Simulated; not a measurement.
# The I–V curve of a NbC/WS2/TaN junction, part 6 of 6

Wanted: I(V) for NbC/WS2/TaN. The lower electrode is NbC rock salt(111), the upper one TaN rock salt(111); the barrier is WS2 2H layers (two layers in the relaxed core). In the first transport cell, after relaxation, the nearest pair of electrode and barrier is C–S at 3.21 Å, at a slant, too long for a bond, at the lower face and Ta–S at 2.47 Å, along the normal, at the upper one. A gap without bonds adds to the barrier. All share a net of side 3.182 Å, which strains the lower electrode by +0.0 %, the upper one by +1.8 % and the barrier by +0.4 %, against typed lattice constants near PBE's. The first steps treat the bulk electrodes alone.

PBE+D3(BJ) DFT, plane waves, PAW files (the session's first sound run).

So far, transmission at the Fermi level (a spin, zone mean): step 6 (the open system: T(E)) 5.2e-4.

## 7. A repeat with changed settings

This step: PBE DFT, plane waves, PAW files; current against voltage, self-consistent between two reservoirs; changed: scf.eigensolver.kind = "davidson", hamiltonian.dispersion = "d3bj".

System of this step: NbC/WS2/TaN. The cell holds 40 atoms: 9 C, 8 Nb, 4 S, 2 W, 9 Ta and 8 N. Its edges and angles: a = 3.182 Å, b = 3.182 Å, c = 67.965 Å, α = 90.0°, β = 90.0°, γ = 120.0°. Regions: left electrode, 17 atoms (9 C and 8 Nb); barrier, 6 atoms (4 S and 2 W); right electrode, 17 atoms (9 Ta and 8 N). Vacuum lies along c.

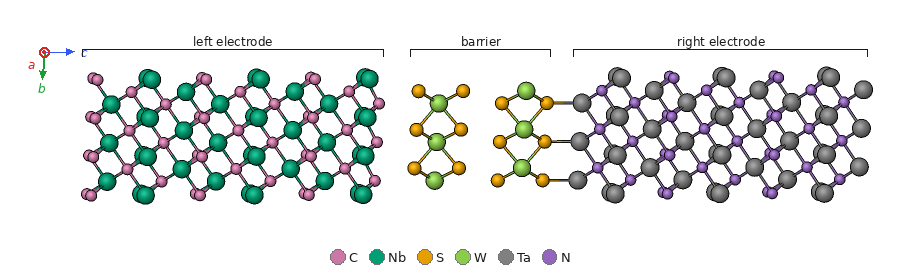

The cell of this step (carbon pink, niobium teal, sulfur orange, tungsten green, tantalum grey, nitrogen purple). Bonds to atoms that aren't drawn are left out. 1×3×1 cells are drawn. Some periodic images of atoms are drawn too.

This run repeats an earlier one, its twin (the current run, 6 atomic planes between the electrodes), with two settings changed (scf.eigensolver.kind, hamiltonian.dispersion; files written aside). It is meant to test whether the numerical route changes the result or only the time and that a pairwise dispersion term, which adds to the energy and not to the potential, leaves the transmission of fixed atoms as it is. Where the input is shown as a difference, that is against the step before, not the twin.

File input.yaml:

```yaml
crystal:
  lattice:
    - [3.182, 0.0, 0.0]
    - [-1.591, 2.7556928348, 0.0]
    - [0.0, 0.0, 67.9651305533]
  atoms:
    - { symbol: C, position: [0.0, 0.0, 0.1029939903] }
    - { symbol: Nb, position: [0.33333333, 0.66666667, 0.1217401491] }
    - { symbol: C, position: [0.66666667, 0.33333333, 0.1404863079] }
    - { symbol: Nb, position: [0.0, 0.0, 0.1592324666] }
    - { symbol: C, position: [0.33333333, 0.66666667, 0.1779786254] }
    - { symbol: Nb, position: [0.66666667, 0.33333333, 0.1967247842] }
    - { symbol: C, position: [0.0, 0.0, 0.2154709429] }
    - { symbol: Nb, position: [0.33333333, 0.66666667, 0.2342171017] }
    - { symbol: C, position: [0.66666667, 0.33333333, 0.2529632605] }
    - { symbol: Nb, position: [0.0, 0.0, 0.2717094192] }
    - { symbol: C, position: [0.33333333, 0.66666667, 0.290455578] }
    - { symbol: Nb, position: [0.66666667, 0.33333333, 0.3092017367] }
    - { symbol: C, position: [0.0, 0.0, 0.3279478955] }
    - { symbol: Nb, position: [0.33333333, 0.66666667, 0.3466940543] }
    - { symbol: C, position: [0.66666667, 0.33333333, 0.365440213] }
    - { symbol: Nb, position: [0.0, 0.0, 0.3841863718] }
    - { symbol: C, position: [0.33333333, 0.66666667, 0.3983652438] }
    - { symbol: S, position: [0.66666667, 0.33333333, 0.4371586665] }
    - { symbol: W, position: [0.33333333, 0.66666667, 0.4602210449] }
    - { symbol: S, position: [0.66666667, 0.33333333, 0.4831814429] }
    - { symbol: S, position: [0.33333333, 0.66666667, 0.5254600584] }
    - { symbol: W, position: [0.66666667, 0.33333333, 0.5484008727] }
    - { symbol: S, position: [0.33333333, 0.66666667, 0.5718533509] }
    - { symbol: Ta, position: [0.33333333, 0.66666667, 0.6082307794] }
    - { symbol: "N", position: [0.66666667, 0.33333333, 0.6266457572] }
    - { symbol: Ta, position: [0.0, 0.0, 0.6446697741] }
    - { symbol: "N", position: [0.33333333, 0.66666667, 0.6626937909] }
    - { symbol: Ta, position: [0.66666667, 0.33333333, 0.6807178077] }
    - { symbol: "N", position: [0.0, 0.0, 0.6987418245] }
    - { symbol: Ta, position: [0.33333333, 0.66666667, 0.7167658414] }
    - { symbol: "N", position: [0.66666667, 0.33333333, 0.7347898582] }
    - { symbol: Ta, position: [0.0, 0.0, 0.752813875] }
    - { symbol: "N", position: [0.33333333, 0.66666667, 0.7708378919] }
    - { symbol: Ta, position: [0.66666667, 0.33333333, 0.7888619087] }
    - { symbol: "N", position: [0.0, 0.0, 0.8068859255] }
    - { symbol: Ta, position: [0.33333333, 0.66666667, 0.8249099423] }
    - { symbol: "N", position: [0.66666667, 0.33333333, 0.8429339592] }
    - { symbol: Ta, position: [0.0, 0.0, 0.860957976] }
    - { symbol: "N", position: [0.33333333, 0.66666667, 0.8789819928] }
    - { symbol: Ta, position: [0.66666667, 0.33333333, 0.8970060097] }
kpoints:
  mp_grid: { grid: [12, 12, 1] }
scf:
  occupations: { method: fermi_dirac, width: 0.1 }
  max_iter: 150
  eigensolver: { kind: davidson }
hamiltonian:
  xc: pbe
  dispersion: d3bj
output:
  current_voltage:
    bias: [0.2, 1.0, -0.2, -1.0]
    kmesh: [18, 18]
    leads: [[7, 9], [31, 33]]
    electrode_ends: [16, 23]
  write_potential: true
  write_density: true
  volumetric_format: npy
```

Run with:

```sh
$ dft run input.yaml --threads 4 --pin off --max-ram 16384MiB --backend cpu --events-out ev --progress --plain --runs-dir out
```

Numbers of over 12 decimals in the logs are rounded to 6 here.

The program printed:

```text
[...]
Crystal: 40 atoms, lattice volume = 595.960 Å³
Basis set: ecut = 420 eV, 11723 PW (Γ)
Bands: 215, of which v1, the nominal top of the filled ones, is band 175 counted from 1 (174 counted from 0)
Symmetry: 6 space group operations
[...]
k-points: 19 of 144 (time reversal used)
[...]
SCF iter   1: F=—  HF=-155554.140775 eV  |F-HF|=—  |Δ(HF+E_count)|=         —  Δρ=1.54e-2  dr2=2.11e2  ethr=1.77e-3  ⟨swp⟩=6.3  Hψ=17163  notcnv=0
[...]
SCF iter  15: F=-155553.210070 eV  HF=-155553.210070 eV  |F-HF|=3.86e-8  |Δ(HF+E_count)|=   1.51e-9  Δρ=8.78e-7  dr2=4.04e-8  ethr=5.49e-11  ⟨swp⟩=2.1  Hψ=7587  notcnv=0
the search or the solves at the SCF's close seem to have found levels that the self-consistency loop had missed (the run counts 1). By its estimate they hold under 1e-12 electrons; where the run keeps them, the occupations were computed again with them
SCF 1 converged in 15 iterations: F = -155553.210070 eV  dr2 = 4.04e-8
[...]
bias +0 V, iteration  1: dr2 7.60e-2 eV, mean Fermi level 13.4796 eV
bias +0 V, iteration  2: dr2 4.27e-2 eV, mean Fermi level 13.4814 eV
bias +0 V, iteration  3: dr2 4.50e-3 eV, mean Fermi level 13.4812 eV
bias +0 V, iteration  4: dr2 6.48e-3 eV, mean Fermi level 13.4801 eV
bias +0 V, iteration  5: dr2 4.34e-3 eV, mean Fermi level 13.4822 eV
bias +0 V, iteration  6: dr2 3.86e-4 eV, mean Fermi level 13.4815 eV
bias +0 V, iteration  7: dr2 2.01e-4 eV, mean Fermi level 13.4818 eV
bias +0 V, iteration  8: dr2 9.13e-5 eV, mean Fermi level 13.4818 eV
bias +0 V, iteration  9: dr2 3.40e-5 eV, mean Fermi level 13.4817 eV
bias +0 V, iteration 10: dr2 9.06e-6 eV, mean Fermi level 13.4817 eV
bias +0 V, iteration 11: dr2 2.57e-6 eV, mean Fermi level 13.4817 eV
bias +0 V, iteration 12: dr2 1.35e-7 eV, mean Fermi level 13.4818 eV
bias +0 V, iteration 13: dr2 8.91e-9 eV, mean Fermi level 13.4818 eV
bias +0.2 V, iteration  1: dr2 5.31e1 eV, mean Fermi level 13.4825 eV
bias +0.2 V, iteration  2: dr2 8.57e0 eV, mean Fermi level 13.4836 eV
bias +0.2 V, iteration  3: dr2 3.64e-2 eV, mean Fermi level 13.4854 eV
bias +0.2 V, iteration  4: dr2 6.99e-4 eV, mean Fermi level 13.4850 eV
bias +0.2 V, iteration  5: dr2 2.06e-4 eV, mean Fermi level 13.4852 eV
bias +0.2 V, iteration  6: dr2 1.71e-5 eV, mean Fermi level 13.4850 eV
bias +0.2 V, iteration  7: dr2 2.13e-6 eV, mean Fermi level 13.4850 eV
bias +0.2 V, iteration  8: dr2 1.12e-6 eV, mean Fermi level 13.4849 eV
bias +0.2 V, iteration  9: dr2 1.76e-7 eV, mean Fermi level 13.4849 eV
bias +0.2 V, iteration 10: dr2 2.22e-8 eV, mean Fermi level 13.4849 eV
bias +1 V, iteration  1: dr2 4.53e2 eV, mean Fermi level 13.5100 eV
bias +1 V, iteration  2: dr2 1.11e2 eV, mean Fermi level 13.5088 eV
bias +1 V, iteration  3: dr2 8.68e0 eV, mean Fermi level 13.5095 eV
bias +1 V, iteration  4: dr2 2.18e-1 eV, mean Fermi level 13.5146 eV
bias +1 V, iteration  5: dr2 2.33e-2 eV, mean Fermi level 13.5203 eV
bias +1 V, iteration  6: dr2 2.02e-3 eV, mean Fermi level 13.5219 eV
bias +1 V, iteration  7: dr2 8.23e-4 eV, mean Fermi level 13.5219 eV
bias +1 V, iteration  8: dr2 3.34e-4 eV, mean Fermi level 13.5210 eV
bias +1 V, iteration  9: dr2 9.06e-5 eV, mean Fermi level 13.5212 eV
bias +1 V, iteration 10: dr2 2.03e-5 eV, mean Fermi level 13.5211 eV
bias +1 V, iteration 11: dr2 2.62e-6 eV, mean Fermi level 13.5210 eV
bias +1 V, iteration 12: dr2 4.90e-7 eV, mean Fermi level 13.5210 eV
bias +1 V, iteration 13: dr2 1.25e-7 eV, mean Fermi level 13.5210 eV
bias +1 V, iteration 14: dr2 1.75e-8 eV, mean Fermi level 13.5210 eV
bias -0.2 V, iteration  1: dr2 5.68e-2 eV, mean Fermi level 13.4756 eV
bias -0.2 V, iteration  2: dr2 6.39e-4 eV, mean Fermi level 13.4799 eV
bias -0.2 V, iteration  3: dr2 4.68e-4 eV, mean Fermi level 13.4799 eV
[...]
bias -1 V, iteration  6: dr2 5.42e-1 eV, mean Fermi level 13.4623 eV
bias -1 V, iteration  7: dr2 1.09e-1 eV, mean Fermi level 13.4670 eV
bias -1 V, iteration  8: dr2 7.93e-3 eV, mean Fermi level 13.4722 eV
bias -1 V, iteration  9: dr2 4.59e-3 eV, mean Fermi level 13.4724 eV
bias -1 V, iteration 10: dr2 3.34e-4 eV, mean Fermi level 13.4740 eV
bias -1 V, iteration 11: dr2 2.00e-4 eV, mean Fermi level 13.4744 eV
bias -1 V, iteration 12: dr2 5.46e-5 eV, mean Fermi level 13.4745 eV
bias -1 V, iteration 13: dr2 2.26e-5 eV, mean Fermi level 13.4747 eV
bias -1 V, iteration 14: dr2 8.64e-6 eV, mean Fermi level 13.4749 eV
bias -1 V, iteration 15: dr2 2.72e-6 eV, mean Fermi level 13.4749 eV
bias -1 V, iteration 16: dr2 5.19e-7 eV, mean Fermi level 13.4749 eV
bias -1 V, iteration 17: dr2 9.25e-8 eV, mean Fermi level 13.4749 eV
transmission: 196 of 1924 steps passed
transmission: 388 of 1924 steps passed
[...]
transmission: 1924 of 1924 steps passed
[...]
SCF converged after 15 iterations
Free energy (F): -155553.210070 eV
[...]
Internal energy: -155552.696707 eV  (E = F + TS)
E sigma→0 (E₀):  -155552.953388 eV
Entropy (-TS):   -0.513363 eV (-12.834 meV/atom)
Fermi energy:    13.478680 eV
[...]
--- Band table (eV; the first three rows and the last of 19) ---
  k-point 0: bands = [... 171 lower, 12.7393, 12.7393, 12.7532, 12.9723, 12.9723, 13.1640, 13.2747, 13.2747, ... 36 higher]
  k-point 1: bands = [... 171 lower, 12.6031, 12.7233, 12.8168, 12.8758, 13.0367, 13.1271, 13.1372, 13.3590, ... 36 higher]
  k-point 2: bands = [... 171 lower, 12.7839, 12.9068, 12.9610, 12.9858, 13.0245, 13.2450, 13.2654, 13.3068, ... 36 higher]
  k-point 18: bands = [... 171 lower, 13.2589, 13.5618, 13.5716, 13.6167, 14.0419, 14.1949, 14.2200, 14.2293, ... 36 higher]
--- Current–voltage curve ---
[...]
electrodes : end at 27.07 and 41.34 Å
  density    : 281 bands, filled at a thermal energy of 1.000e-1 eV; current at 300 K
[...]
-0.2    -1.1767e-8          -7.7380e-9           -1.1750e-8      4.0479e-13     -0.198          -3.56e-3           28.1   9
        -1    -8.5850e-8          -6.1634e-8           -8.9700e-8      9.8418e-12     -0.990          -1.81e-2           27.9   17
  At 0 V the conductance is 6.1865e-8 S, 7.0553e11 S/m².
[...]
```

Run time: 59 min. Hardware: 4 threads of Arm Neoverse V1, shared host; peak memory 4.6 GiB; 3.8 h of CPU time.

Numbers from this step:

| Quantity | Value |
| --- | --- |
| free energy | -155553.2101 eV |
| Fermi energy | 13.48 eV |

Checks by voltage:

```csv
bias (V),current density (ampere/m²),current on every other mesh point (ampere),drop across the junction (V),electrons moved,electrons in bound states,"misfit, lower lead (eV)","misfit, upper lead (eV)",iterations
-1,-9.79e11,-6.16e-8,-0.9902,-0.01812,5.78e-4,0.02532,0.02786,17
-0.2,-1.34e11,-7.74e-9,-0.198,-0.003556,1.42e-4,0.02811,0.02815,9
0,0,0,0,0,0,0.02941,0.0282,13
0.2,2.89e11,2.42e-8,0.1977,0.003084,4.74e-4,0.02915,0.02682,10
1,3.72e12,3.66e-7,0.9876,0.01012,0.02232,0.02783,0.03304,14
```

Cell area 8.769 Å^2. The current through one cell by bias:

```csv
bias (V),current through one cell (nA)
-1.000,-85.8
-0.200,-11.8
0.000,0
0.200,25.4
1.000,326
```

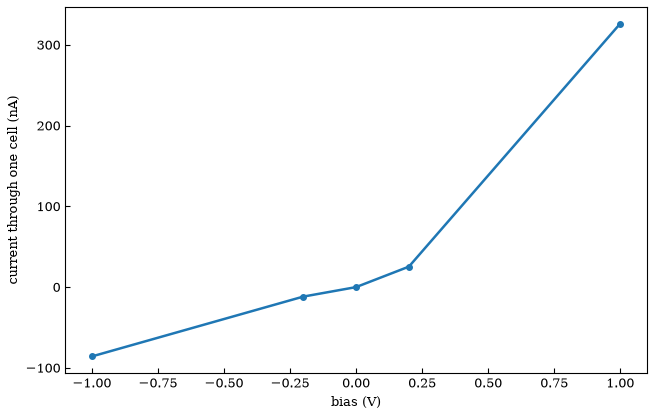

Current through one cell against bias.

Bias 0 V. Transmission and channels, zone mean against energy, zero at the mean Fermi level:

```csv
energy (eV),transmission,"channels, left","channels, right"
-0.259,0.00211,1.15,1.85
-0.233,0.0129,1.13,1.89
-0.207,0.00363,1.18,1.85
-0.181,0.00760,1.22,1.78
-0.155,0.00367,1.22,1.78
-0.129,0.00219,1.22,1.76
-0.103,9.8e-4,1.22,1.76
-0.078,0.00114,1.26,1.83
-0.052,0.00215,1.30,1.91
-0.026,7.4e-4,1.28,1.93
0.000,5.2e-4,1.31,1.85
0.026,5.1e-4,1.31,1.89
0.052,4.9e-4,1.31,1.87
0.078,5.1e-4,1.33,1.89
0.103,5.2e-4,1.33,1.93
0.129,5.2e-4,1.37,1.83
0.155,4.9e-4,1.33,1.85
0.181,5.1e-4,1.33,1.99
0.207,5.5e-4,1.33,1.95
0.233,5.4e-4,1.33,1.91
0.259,4.9e-4,1.33,1.80
```

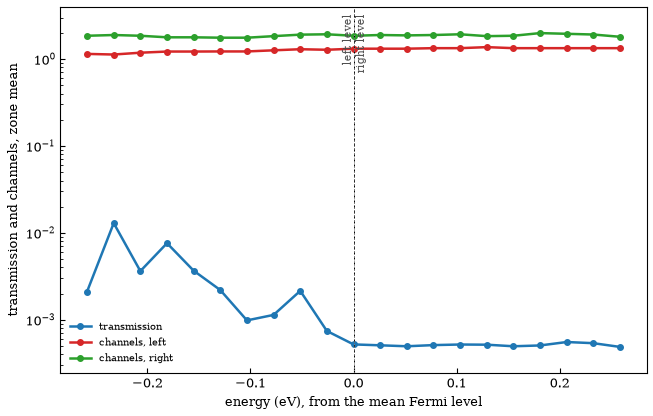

Transmission and channels, zone mean, plotted against energy.

Bias 1 V. Transmission and channels, zone mean against energy, zero at the mean Fermi level:

```csv
energy (eV),transmission,"channels, left","channels, right"
-0.776,0.00492,0.725,1.89
-0.672,0.00982,0.716,1.81
-0.620,0.0222,0.787,1.78
-0.595,0.0151,0.769,1.76
-0.491,0.00707,0.935,1.89
-0.414,0.00576,0.948,1.89
-0.310,0.0285,0.948,1.96
-0.233,0.00316,0.929,1.88
-0.181,0.0119,0.985,1.91
-0.129,0.00770,1.11,1.99
-0.052,0.00317,1.15,2.14
0.000,0.00293,1.11,2.15
0.052,0.00142,1.08,2.10
0.129,0.00119,1.11,1.99
0.233,0.00134,1.15,2.17
0.310,0.00155,1.22,2.25
0.414,0.00182,1.22,2.40
0.491,0.00188,1.28,2.38
0.595,0.00230,1.33,2.49
0.672,0.00257,1.33,2.62
0.776,0.00324,1.33,2.88
```

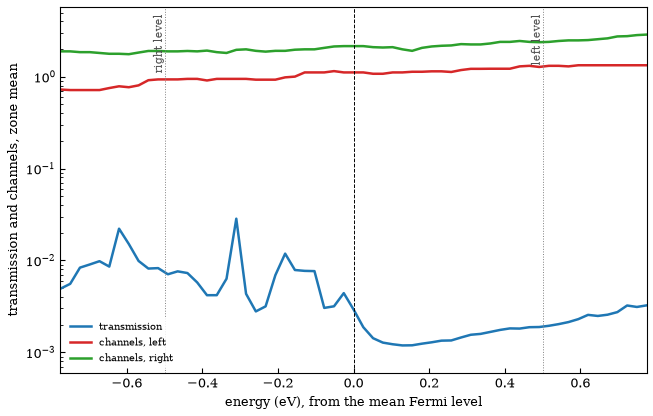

Transmission and channels, zone mean against energy.

Bias -1 V. Table of transmission and channels, zone mean by energy, zero at the mean Fermi level:

```csv
energy (eV),transmission,"channels, left","channels, right"
-0.750,0.00290,1.15,1.41
-0.698,0.00123,1.18,1.48
-0.595,6.2e-4,1.22,1.54
-0.517,0.0108,1.31,1.57
-0.491,0.00152,1.31,1.61
-0.439,0.00864,1.31,1.61
-0.388,0.00123,1.33,1.57
-0.310,0.00614,1.33,1.69
-0.207,6.7e-4,1.33,1.74
-0.103,3.2e-4,1.47,1.76
0.000,2.8e-4,1.47,1.80
0.103,2.8e-4,1.45,1.78
0.207,3.1e-4,1.60,1.89
0.310,4.1e-4,1.65,1.81
0.336,0.00183,1.65,1.78
0.388,4.4e-4,1.67,1.76
0.491,6.0e-4,1.77,1.89
0.595,0.00103,1.73,1.93
0.672,0.00142,1.73,1.96
0.698,0.00154,1.73,1.95
```

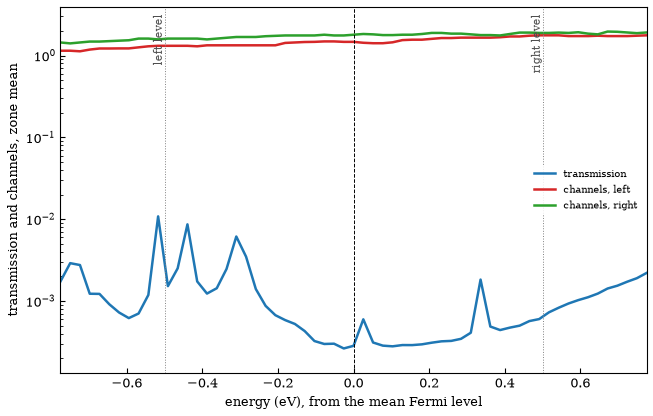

Transmission and channels, zone mean against energy.

Hartree potential energy less that at 0 V, planar mean against z:

```csv
z (Å),0.2 V (eV),1 V (eV),-0.2 V (eV),-1 V (eV)
0,-0.00433,-0.00314,0.00693,0.0396
5,0.0824,0.437,-0.0819,-0.405
10,0.103,0.539,-0.101,-0.503
15,0.103,0.539,-0.101,-0.501
20,0.103,0.536,-0.100,-0.500
25,0.102,0.523,-0.101,-0.504
30,0.0540,0.0676,-0.0724,-0.376
35,-0.0498,-0.294,0.0453,0.212
40,-0.0923,-0.442,0.0933,0.468
45,-0.0969,-0.460,0.0984,0.494
50,-0.0933,-0.443,0.0979,0.492
55,-0.0968,-0.460,0.0982,0.493
60,-0.0981,-0.463,0.0981,0.493
65,-0.0556,-0.263,0.0601,0.305
```

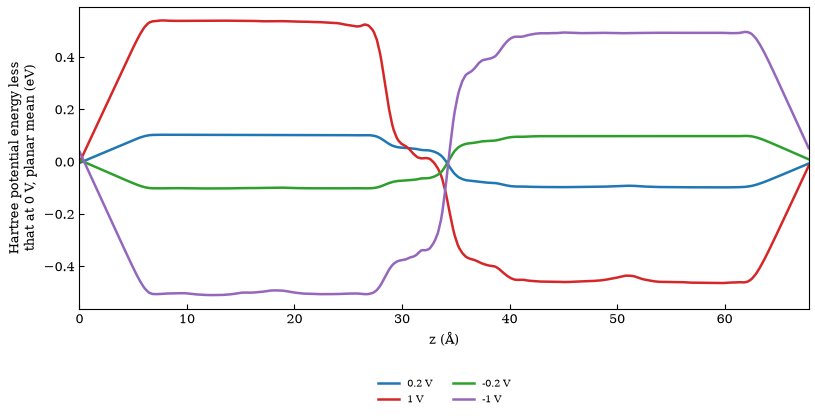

Hartree potential energy less that at 0 V, planar mean against z.

The zero-bias conductance is 7.1e11 S/m² against 7.1e11 S/m² in the twin: no change within 1 %, at 1.4 times the CPU time.

## 8. Summary of results

| Quantity | Value |
| --- | --- |
| conductance at zero bias | 7.1e11 S/m² |
| current density at -1 V | -9.8e11 A/m² |
| current density at -0.2 V | -1.3e11 A/m² |
| current density at +0.2 V | 2.9e11 A/m² |
| current density at +1 V | 3.7e12 A/m² |

At 1 V the junction carries 3.7e12 A/m². Against the linear law (zero-bias conductance times bias) the currents are 1.4 (-1 V), 0.95 (-0.2 V), 2.0 (+0.2 V) and 5.3 (+1 V) times as large. At the Fermi level the layers of the barrier in the wide-window run (6 planes) hold from 0.033 to 0.20 states an eV and atom. The forward current is 2.2 times the reverse one at ±0.2 V and 3.8 times the reverse one at ±1 V. On every other mesh point the current differs by up to 34 %, and the leads' misfit reaches 33 meV; ratios near 1 within such errors aren't resolved. At +1 V states bound at the junction, filled by the side they lie on, hold more charge than the bias moved, so the potential there rests on that rule. Between 99 and 99 % of the bias drops across the junction. No spin-orbit coupling, phonons, disorder or image charges enter; the interfaces are ordered, one cell wide and lattice-matched by strain. Semilocal gaps are too small, which can bring a band edge of the barrier nearer to the Fermi level than it is.

[Logs are printed without paths, hosts, clocks, repeated set-up lines and the standing remarks that a program may print on its own settings, such as how far it seeks lower states.]

[Hosts, paths, dates, database ids (printed as entryN), source tags and the programs' standing remarks are cut or masked in the printed files.]
